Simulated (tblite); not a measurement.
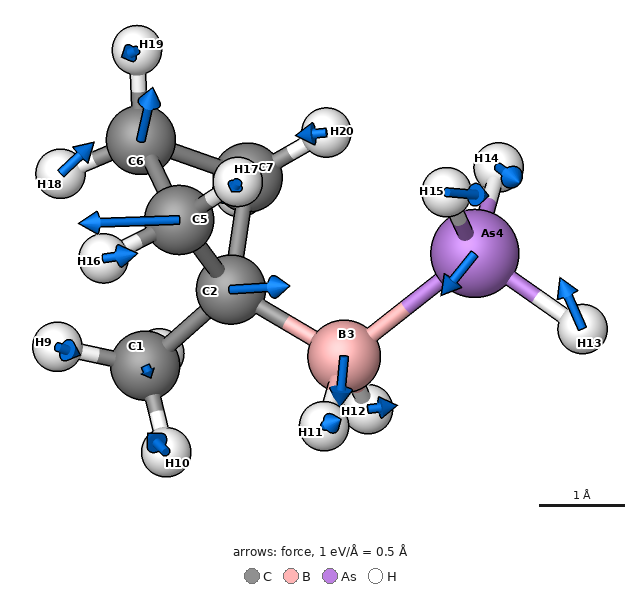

Starting geometry of C$_{5}$H$_{14}$AsB with the computed forces as blue arrows. The picture is a ball-and-stick view, seen at a tilt.

Theory: tblite, GFN2-xTB geometry optimisation, gas phase. 

Is this structure relaxed? If not, where do the atoms go?

It isn't relaxed: the largest force vector, on a C atom, is 2.51 eV/Å. The final displacements have little in common with the starting forces (cosine between the two patterns 0.23). The energy falls by 39.4 kcal/mol in 153 geometry steps. An H atom moves most after the best rigid fit: 1.69 Å. By element the largest moves are H 1.69 Å, C 0.75 Å, As 0.41 Å, B 0.19 Å. Among the contacts that change: As–H 1.583 → 1.487 Å, As–H 1.566 → 1.481 Å, As–B 2.033 → 2.107 Å, C–C 1.514 → 1.548 Å. Bond angles that change, for instance: H–As–H 111.9° → 93.4°, B–As–H 109.2° → 127.4°, H–As–H 110.2° → 93.3°. Among other motions, torsion angles change about C–C by about 45°, C–C by about 45°, C–C by about 45°.

The GFN2-xTB geometry optimisation behind this (21 atoms in its input) needed 2 s of wall time on one thread of Arm Neoverse N1, with a peak memory of 0.18 GiB. The host was shared with other jobs.
